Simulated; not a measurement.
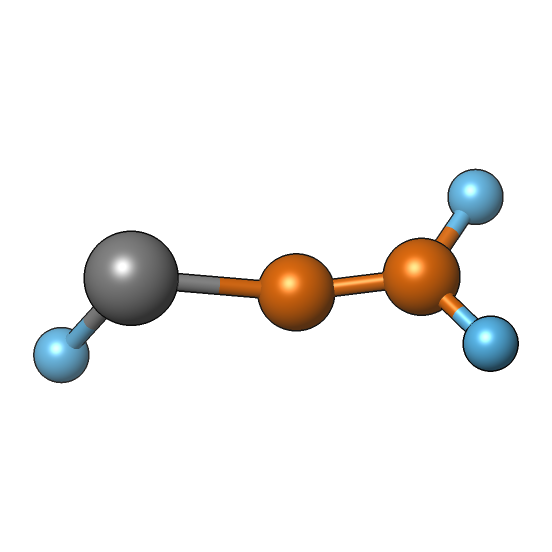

(Drawn from a calculation with the program.)

Rendered structure (ball-and-stick style). Every bond is drawn as one stick, whatever its order. Colours: carbon orange, silicon grey, hydrogen blue.

The species has charge −1 and is a spin singlet. Geometry: atoms displaced at random (about 0.015 Å) from a stationary point of GFN2-xTB.

> Give the formula.

C₂H₃Si⁻, 6 atoms: 2 carbon, 3 hydrogen and 1 silicon.

> How many bonds of each kind are drawn?

2 C–H, 1 C–C, 1 C–Si, 1 Si–H.

The CCSD(T)/def2-TZVPPD run behind this (6 atoms in its input) needed 55 s (wall time) on 4 threads (processor not recorded). The program was a development build.
